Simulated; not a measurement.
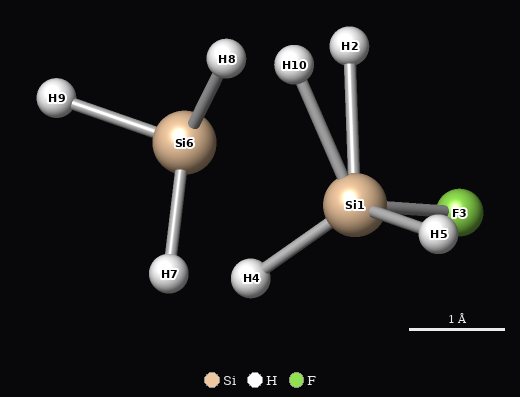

**Figure 1.** The starting structure (ball-and-stick view, seen at a tilt; atoms are numbered from 1 in the order of the input). Bond lengths as drawn: F–Si 1.66 Å and H–Si 1.47 to 1.71 Å.

# Molecular dynamics, with input and output: Si₂H₇F (part 1 of 3)

- system: Si₂H₇F
- method: RHF/cc-pVDZ

It belongs to a series of runs on one base structure; here: dynamics from the highest image of the converged band. Figures and captions count atoms from 1; the log counts them from 0 in places.

### Input file
```yaml
crystal:
  periodic: [false, false, false]
  atoms:
    - { symbol: Si, position_ang: [-0.119953, -0.102895, -0.027265] }
    - { symbol: H, position_ang: [0.347739, 0.386327, 1.547406] }
    - { symbol: F, position_ang: [1.50508, -0.079641, -0.350261] }
    - { symbol: H, position_ang: [-0.558613, 1.01011, -0.879337] }
    - { symbol: H, position_ang: [-0.376427, -1.545053, -0.131761] }
    - { symbol: Si, position_ang: [-2.592472, 0.018541, 0.991957] }
    - { symbol: H, position_ang: [-3.300706, -0.39419, -0.257971] }
    - { symbol: H, position_ang: [-2.964131, -0.957212, 2.062694] }
    - { symbol: H, position_ang: [-3.127752, 1.356793, 1.391205] }
    - { symbol: H, position_ang: [-0.587062, 0.307223, 1.497433] }
basis:
  gaussian: { orbitals: cc-pVDZ }
hamiltonian:
  xc: hf
md:
  timestep: 0.5
  n_steps: 200
  ensemble: nve
  temperature: 300.0
  initial_velocities: maxwell_boltzmann
  seed: 2291
```

Machine: 1 thread of Intel Xeon (Granite Rapids), 32 GiB of memory available, shared host.

Launched with:
```bash
dft run input.yaml --threads 1 --pin off --max-ram 2048MiB --backend cpu --events-out ev --progress --plain --runs-dir out
```

### The program's output
```
Engine: dft, x86_64-unknown-linux-gnu
Functional definition: HF
  exchange = exact_x
  correlation = 0
923 factors; integrals over basis functions are off by at most 3.7e-4 eV
mean field evaluation 1: about -18535.6866 eV, gradient 2.9e1 eV
mean field evaluation 2: about -18535.7394 eV, gradient 2.9e1 eV
mean field evaluation 4: about -18538.1242 eV, gradient 2.7e0 eV
mean field evaluation 8: about -18538.1675 eV, gradient 1.5e-1 eV
mean field -18538.16781947 eV, -681.2651017440 hartree, gradient 1.6e-5 eV, S^2 0.000000; 0 other end points of the search recorded, 0 dependent functions left out
the calculation of the forces begins
reference -18538.16781947 eV, -681.2651017440 hartree; 22, 22 occupied and 63, 63 virtual orbitals, 923 factors
md step     0: t =     0.00 fs  T =   300.0 K  F+E_penalty+E_count = -18538.16781947 eV  E_kin = 0.310224 eV  conserved = -18537.85759547 eV  (34 SCF iters)
these checks for a lower state are left out or cut short: starts, cluster_reference, orbital_swaps, neighbouring_geometries, increment
923 factors; integrals over basis functions are off by at most 3.7e-4 eV
mean field evaluation 16: about -18538.1628 eV, gradient 3.4e-4 eV
mean field -18538.16279611 eV, -681.2649171389 hartree, gradient 4.5e-5 eV, S^2 0.000000; 0 other end points of the search recorded, 0 dependent functions left out
the calculation of the forces begins
reference -18538.16279611 eV, -681.2649171389 hartree; 22, 22 occupied and 63, 63 virtual orbitals, 923 factors
md step     1: t =     0.50 fs  T =   295.2 K  F+E_penalty+E_count = -18538.16279611 eV  E_kin = 0.305223 eV  conserved = -18537.85757320 eV  (33 SCF iters)
[... from here on the SCF iterations and repeated set-up lines of each step are left out, up to the last step ...]
md step     2: t =     1.00 fs  T =   281.2 K  F+E_penalty+E_count = -18538.14821272 eV  E_kin = 0.290763 eV  conserved = -18537.85744969 eV  (33 SCF iters)
md step     3: t =     1.50 fs  T =   260.0 K  F+E_penalty+E_count = -18538.12612368 eV  E_kin = 0.268882 eV  conserved = -18537.85724198 eV  (32 SCF iters)
md step     4: t =     2.00 fs  T =   234.9 K  F+E_penalty+E_count = -18538.09988467 eV  E_kin = 0.242896 eV  conserved = -18537.85698889 eV  (26 SCF iters)
md step     5: t =     2.50 fs  T =   209.6 K  F+E_penalty+E_count = -18538.07353138 eV  E_kin = 0.216786 eV  conserved = -18537.85674508 eV  (25 SCF iters)
md step     6: t =     3.00 fs  T =   188.0 K  F+E_penalty+E_count = -18538.05092874 eV  E_kin = 0.194363 eV  conserved = -18537.85656575 eV  (26 SCF iters)
md step     7: t =     3.50 fs  T =   172.5 K  F+E_penalty+E_count = -18538.03491695 eV  E_kin = 0.178428 eV  conserved = -18537.85648944 eV  (25 SCF iters)
md step     8: t =     4.00 fs  T =   164.6 K  F+E_penalty+E_count = -18538.02671620 eV  E_kin = 0.170191 eV  conserved = -18537.85652563 eV  (26 SCF iters)
md step     9: t =     4.50 fs  T =   163.6 K  F+E_penalty+E_count = -18538.02577747 eV  E_kin = 0.169125 eV  conserved = -18537.85665277 eV  (25 SCF iters)
md step    10: t =     5.00 fs  T =   167.6 K  F+E_penalty+E_count = -18538.03010606 eV  E_kin = 0.173278 eV  conserved = -18537.85682845 eV  (26 SCF iters)
md step    11: t =     5.50 fs  T =   174.0 K  F+E_penalty+E_count = -18538.03691183 eV  E_kin = 0.179907 eV  conserved = -18537.85700466 eV  (33 SCF iters)
md step    12: t =     6.00 fs  T =   180.1 K  F+E_penalty+E_count = -18538.04335556 eV  E_kin = 0.186214 eV  conserved = -18537.85714164 eV  (33 SCF iters)
md step    13: t =     6.50 fs  T =   183.7 K  F+E_penalty+E_count = -18538.04717978 eV  E_kin = 0.189965 eV  conserved = -18537.85721505 eV  (33 SCF iters)
md step    14: t =     7.00 fs  T =   183.6 K  F+E_penalty+E_count = -18538.04710690 eV  E_kin = 0.189890 eV  conserved = -18537.85721673 eV  (33 SCF iters)
md step    15: t =     7.50 fs  T =   179.7 K  F+E_penalty+E_count = -18538.04298786 eV  E_kin = 0.185837 eV  conserved = -18537.85715130 eV  (33 SCF iters)
md step    16: t =     8.00 fs  T =   172.8 K  F+E_penalty+E_count = -18538.03574989 eV  E_kin = 0.178720 eV  conserved = -18537.85703018 eV  (33 SCF iters)
md step    17: t =     8.50 fs  T =   164.7 K  F+E_penalty+E_count = -18538.02721937 eV  E_kin = 0.170350 eV  conserved = -18537.85686892 eV  (35 SCF iters)
md step    18: t =     9.00 fs  T =   157.8 K  F+E_penalty+E_count = -18538.01987894 eV  E_kin = 0.163195 eV  conserved = -18537.85668347 eV  (33 SCF iters)
md step    19: t =     9.50 fs  T =   154.8 K  F+E_penalty+E_count = -18538.01660941 eV  E_kin = 0.160120 eV  conserved = -18537.85648926 eV  (33 SCF iters)
md step    20: t =    10.00 fs  T =   158.7 K  F+E_penalty+E_count = -18538.02044413 eV  E_kin = 0.164145 eV  conserved = -18537.85629877 eV  (32 SCF iters)
md step    21: t =    10.50 fs  T =   172.4 K  F+E_penalty+E_count = -18538.03436564 eV  E_kin = 0.178244 eV  conserved = -18537.85612135 eV  (33 SCF iters)
md step    22: t =    11.00 fs  T =   198.4 K  F+E_penalty+E_count = -18538.06116556 eV  E_kin = 0.205205 eV  conserved = -18537.85596063 eV  (34 SCF iters)
md step    23: t =    11.50 fs  T =   239.4 K  F+E_penalty+E_count = -18538.10339854 eV  E_kin = 0.247584 eV  conserved = -18537.85581428 eV  (33 SCF iters)
md step    24: t =    12.00 fs  T =   297.6 K  F+E_penalty+E_count = -18538.16344570 eV  E_kin = 0.307771 eV  conserved = -18537.85567484 eV  (33 SCF iters)
md step    25: t =    12.50 fs  T =   375.4 K  F+E_penalty+E_count = -18538.24367742 eV  E_kin = 0.388143 eV  conserved = -18537.85553405 eV  (33 SCF iters)
md step    26: t =    13.00 fs  T =   475.1 K  F+E_penalty+E_count = -18538.34664580 eV  E_kin = 0.491252 eV  conserved = -18537.85539392 eV  (33 SCF iters)
md step    27: t =    13.50 fs  T =   599.4 K  F+E_penalty+E_count = -18538.47513810 eV  E_kin = 0.619851 eV  conserved = -18537.85528751 eV  (31 SCF iters)
md step    28: t =    14.00 fs  T =   750.9 K  F+E_penalty+E_count = -18538.63178846 eV  E_kin = 0.776482 eV  conserved = -18537.85530678 eV  (31 SCF iters)
md step    29: t =    14.50 fs  T =   930.5 K  F+E_penalty+E_count = -18538.81782731 eV  E_kin = 0.962196 eV  conserved = -18537.85563102 eV  (31 SCF iters)
md step    30: t =    15.00 fs  T =  1135.3 K  F+E_penalty+E_count = -18539.03054362 eV  E_kin = 1.174003 eV  conserved = -18537.85654076 eV  (30 SCF iters)
md step    31: t =    15.50 fs  T =  1354.8 K  F+E_penalty+E_count = -18539.25930899 eV  E_kin = 1.400927 eV  conserved = -18537.85838189 eV  (31 SCF iters)
md step    32: t =    16.00 fs  T =  1566.0 K  F+E_penalty+E_count = -18539.48079418 eV  E_kin = 1.619358 eV  conserved = -18537.86143609 eV  (30 SCF iters)
md step    33: t =    16.50 fs  T =  1730.9 K  F+E_penalty+E_count = -18539.65548629 eV  E_kin = 1.789842 eV  conserved = -18537.86564419 eV  (31 SCF iters)
md step    34: t =    17.00 fs  T =  1798.5 K  F+E_penalty+E_count = -18539.72990236 eV  E_kin = 1.859770 eV  conserved = -18537.87013272 eV  (30 SCF iters)
md step    35: t =    17.50 fs  T =  1720.2 K  F+E_penalty+E_count = -18539.65150650 eV  E_kin = 1.778812 eV  conserved = -18537.87269442 eV  (29 SCF iters)
md step    36: t =    18.00 fs  T =  1482.4 K  F+E_penalty+E_count = -18539.40289331 eV  E_kin = 1.532910 eV  conserved = -18537.86998302 eV  (29 SCF iters)
md step    37: t =    18.50 fs  T =  1149.5 K  F+E_penalty+E_count = -18539.04882925 eV  E_kin = 1.188693 eV  conserved = -18537.86013652 eV  (29 SCF iters)
md step    38: t =    19.00 fs  T =   876.3 K  F+E_penalty+E_count = -18538.75409724 eV  E_kin = 0.906184 eV  conserved = -18537.84791282 eV  (29 SCF iters)
md step    39: t =    19.50 fs  T =   832.3 K  F+E_penalty+E_count = -18538.70486326 eV  E_kin = 0.860665 eV  conserved = -18537.84419791 eV  (29 SCF iters)
md step    40: t =    20.00 fs  T =  1066.1 K  F+E_penalty+E_count = -18538.95555627 eV  E_kin = 1.102475 eV  conserved = -18537.85308156 eV  (29 SCF iters)
md step    41: t =    20.50 fs  T =  1458.8 K  F+E_penalty+E_count = -18539.37427012 eV  E_kin = 1.508502 eV  conserved = -18537.86576817 eV  (28 SCF iters)
md step    42: t =    21.00 fs  T =  1827.2 K  F+E_penalty+E_count = -18539.76247682 eV  E_kin = 1.889478 eV  conserved = -18537.87299897 eV  (29 SCF iters)
md step    43: t =    21.50 fs  T =  2048.4 K  F+E_penalty+E_count = -18539.99152030 eV  E_kin = 2.118189 eV  conserved = -18537.87333121 eV  (29 SCF iters)
md step    44: t =    22.00 fs  T =  2094.2 K  F+E_penalty+E_count = -18540.03521577 eV  E_kin = 2.165535 eV  conserved = -18537.86968095 eV  (29 SCF iters)
md step    45: t =    22.50 fs  T =  2000.2 K  F+E_penalty+E_count = -18539.93330716 eV  E_kin = 2.068363 eV  conserved = -18537.86494367 eV  (33 SCF iters)
md step    46: t =    23.00 fs  T =  1825.6 K  F+E_penalty+E_count = -18539.74850726 eV  E_kin = 1.887781 eV  conserved = -18537.86072665 eV  (29 SCF iters)
md step    47: t =    23.50 fs  T =  1627.2 K  F+E_penalty+E_count = -18539.54028323 eV  E_kin = 1.682650 eV  conserved = -18537.85763353 eV  (29 SCF iters)
md step    48: t =    24.00 fs  T =  1448.7 K  F+E_penalty+E_count = -18539.35377127 eV  E_kin = 1.498045 eV  conserved = -18537.85572604 eV  (30 SCF iters)
md step    49: t =    24.50 fs  T =  1317.8 K  F+E_penalty+E_count = -18539.21749427 eV  E_kin = 1.362682 eV  conserved = -18537.85481187 eV  (30 SCF iters)
md step    50: t =    25.00 fs  T =  1248.3 K  F+E_penalty+E_count = -18539.14542580 eV  E_kin = 1.290824 eV  conserved = -18537.85460164 eV  (30 SCF iters)
md step    51: t =    25.50 fs  T =  1243.7 K  F+E_penalty+E_count = -18539.14084313 eV  E_kin = 1.286034 eV  conserved = -18537.85480931 eV  (30 SCF iters)
md step    52: t =    26.00 fs  T =  1300.8 K  F+E_penalty+E_count = -18539.20035184 eV  E_kin = 1.345127 eV  conserved = -18537.85522496 eV  (31 SCF iters)
md step    53: t =    26.50 fs  T =  1413.1 K  F+E_penalty+E_count = -18539.31698753 eV  E_kin = 1.461244 eV  conserved = -18537.85574400 eV  (31 SCF iters)
md step    54: t =    27.00 fs  T =  1571.9 K  F+E_penalty+E_count = -18539.48187359 eV  E_kin = 1.625510 eV  conserved = -18537.85636310 eV  (31 SCF iters)
md step    55: t =    27.50 fs  T =  1767.1 K  F+E_penalty+E_count = -18539.68446502 eV  E_kin = 1.827322 eV  conserved = -18537.85714300 eV  (30 SCF iters)
md step    56: t =    28.00 fs  T =  1986.0 K  F+E_penalty+E_count = -18539.91187004 eV  E_kin = 2.053714 eV  conserved = -18537.85815558 eV  (30 SCF iters)
md step    57: t =    28.50 fs  T =  2213.1 K  F+E_penalty+E_count = -18540.14796741 eV  E_kin = 2.288531 eV  conserved = -18537.85943601 eV  (30 SCF iters)
md step    58: t =    29.00 fs  T =  2429.3 K  F+E_penalty+E_count = -18540.37302734 eV  E_kin = 2.512082 eV  conserved = -18537.86094492 eV  (30 SCF iters)
md step    59: t =    29.50 fs  T =  2612.9 K  F+E_penalty+E_count = -18540.56444389 eV  E_kin = 2.701913 eV  conserved = -18537.86253123 eV  (29 SCF iters)
md step    60: t =    30.00 fs  T =  2741.8 K  F+E_penalty+E_count = -18540.69917775 eV  E_kin = 2.835292 eV  conserved = -18537.86388613 eV  (30 SCF iters)
md step    61: t =    30.50 fs  T =  2798.7 K  F+E_penalty+E_count = -18540.75856366 eV  E_kin = 2.894044 eV  conserved = -18537.86451953 eV  (29 SCF iters)
md step    62: t =    31.00 fs  T =  2777.1 K  F+E_penalty+E_count = -18540.73565416 eV  E_kin = 2.871791 eV  conserved = -18537.86386357 eV  (29 SCF iters)
md step    63: t =    31.50 fs  T =  2689.9 K  F+E_penalty+E_count = -18540.64323346 eV  E_kin = 2.781587 eV  conserved = -18537.86164634 eV  (29 SCF iters)
md step    64: t =    32.00 fs  T =  2570.9 K  F+E_penalty+E_count = -18540.51694703 eV  E_kin = 2.658523 eV  conserved = -18537.85842432 eV  (29 SCF iters)
md step    65: t =    32.50 fs  T =  2466.6 K  F+E_penalty+E_count = -18540.40631901 eV  E_kin = 2.550640 eV  conserved = -18537.85567950 eV  (29 SCF iters)
md step    66: t =    33.00 fs  T =  2415.9 K  F+E_penalty+E_count = -18540.35315631 eV  E_kin = 2.498285 eV  conserved = -18537.85487082 eV  (29 SCF iters)
md step    67: t =    33.50 fs  T =  2431.8 K  F+E_penalty+E_count = -18540.37083806 eV  E_kin = 2.514717 eV  conserved = -18537.85612092 eV  (29 SCF iters)
md step    68: t =    34.00 fs  T =  2498.7 K  F+E_penalty+E_count = -18540.44208607 eV  E_kin = 2.583900 eV  conserved = -18537.85818597 eV  (32 SCF iters)
md step    69: t =    34.50 fs  T =  2587.8 K  F+E_penalty+E_count = -18540.53579978 eV  E_kin = 2.676031 eV  conserved = -18537.85976845 eV  (29 SCF iters)
md step    70: t =    35.00 fs  T =  2674.1 K  F+E_penalty+E_count = -18540.62567229 eV  E_kin = 2.765198 eV  conserved = -18537.86047438 eV  (30 SCF iters)
md step    71: t =    35.50 fs  T =  2742.9 K  F+E_penalty+E_count = -18540.69703414 eV  E_kin = 2.836423 eV  conserved = -18537.86061130 eV  (29 SCF iters)
md step    72: t =    36.00 fs  T =  2788.1 K  F+E_penalty+E_count = -18540.74365556 eV  E_kin = 2.883113 eV  conserved = -18537.86054305 eV  (29 SCF iters)
md step    73: t =    36.50 fs  T =  2807.0 K  F+E_penalty+E_count = -18540.76305241 eV  E_kin = 2.902675 eV  conserved = -18537.86037727 eV  (29 SCF iters)
md step    74: t =    37.00 fs  T =  2799.5 K  F+E_penalty+E_count = -18540.75495841 eV  E_kin = 2.894908 eV  conserved = -18537.86005057 eV  (29 SCF iters)
md step    75: t =    37.50 fs  T =  2768.3 K  F+E_penalty+E_count = -18540.72212702 eV  E_kin = 2.862612 eV  conserved = -18537.85951521 eV  (30 SCF iters)
md step    76: t =    38.00 fs  T =  2719.5 K  F+E_penalty+E_count = -18540.67097435 eV  E_kin = 2.812160 eV  conserved = -18537.85881458 eV  (30 SCF iters)
md step    77: t =    38.50 fs  T =  2662.1 K  F+E_penalty+E_count = -18540.61089991 eV  E_kin = 2.752843 eV  conserved = -18537.85805680 eV  (30 SCF iters)
md step    78: t =    39.00 fs  T =  2606.4 K  F+E_penalty+E_count = -18540.55262096 eV  E_kin = 2.695265 eV  conserved = -18537.85735630 eV  (31 SCF iters)
md step    79: t =    39.50 fs  T =  2562.3 K  F+E_penalty+E_count = -18540.50636704 eV  E_kin = 2.649572 eV  conserved = -18537.85679510 eV  (31 SCF iters)
md step    80: t =    40.00 fs  T =  2537.6 K  F+E_penalty+E_count = -18540.48052386 eV  E_kin = 2.624109 eV  conserved = -18537.85641455 eV  (30 SCF iters)
md step    81: t =    40.50 fs  T =  2538.2 K  F+E_penalty+E_count = -18540.48088742 eV  E_kin = 2.624662 eV  conserved = -18537.85622545 eV  (30 SCF iters)
md step    82: t =    41.00 fs  T =  2566.7 K  F+E_penalty+E_count = -18540.51041043 eV  E_kin = 2.654189 eV  conserved = -18537.85622157 eV  (30 SCF iters)
md step    83: t =    41.50 fs  T =  2623.4 K  F+E_penalty+E_count = -18540.56923992 eV  E_kin = 2.712847 eV  conserved = -18537.85639275 eV  (30 SCF iters)
md step    84: t =    42.00 fs  T =  2705.9 K  F+E_penalty+E_count = -18540.65485961 eV  E_kin = 2.798127 eV  conserved = -18537.85673224 eV  (30 SCF iters)
md step    85: t =    42.50 fs  T =  2809.2 K  F+E_penalty+E_count = -18540.76220857 eV  E_kin = 2.904965 eV  conserved = -18537.85724347 eV  (31 SCF iters)
md step    86: t =    43.00 fs  T =  2926.0 K  F+E_penalty+E_count = -18540.88368052 eV  E_kin = 3.025737 eV  conserved = -18537.85794396 eV  (31 SCF iters)
md step    87: t =    43.50 fs  T =  3046.3 K  F+E_penalty+E_count = -18541.00895586 eV  E_kin = 3.150094 eV  conserved = -18537.85886235 eV  (31 SCF iters)
md step    88: t =    44.00 fs  T =  3157.1 K  F+E_penalty+E_count = -18541.12473440 eV  E_kin = 3.264718 eV  conserved = -18537.86001665 eV  (31 SCF iters)
md step    89: t =    44.50 fs  T =  3242.8 K  F+E_penalty+E_count = -18541.21471846 eV  E_kin = 3.353360 eV  conserved = -18537.86135816 eV  (30 SCF iters)
```

Run time: the run behind this (10 atoms in its input) took 2.9 min of wall time on one thread of Intel Xeon 6975P-C (Granite Rapids). The machine was shared with other jobs. The program was a development build.
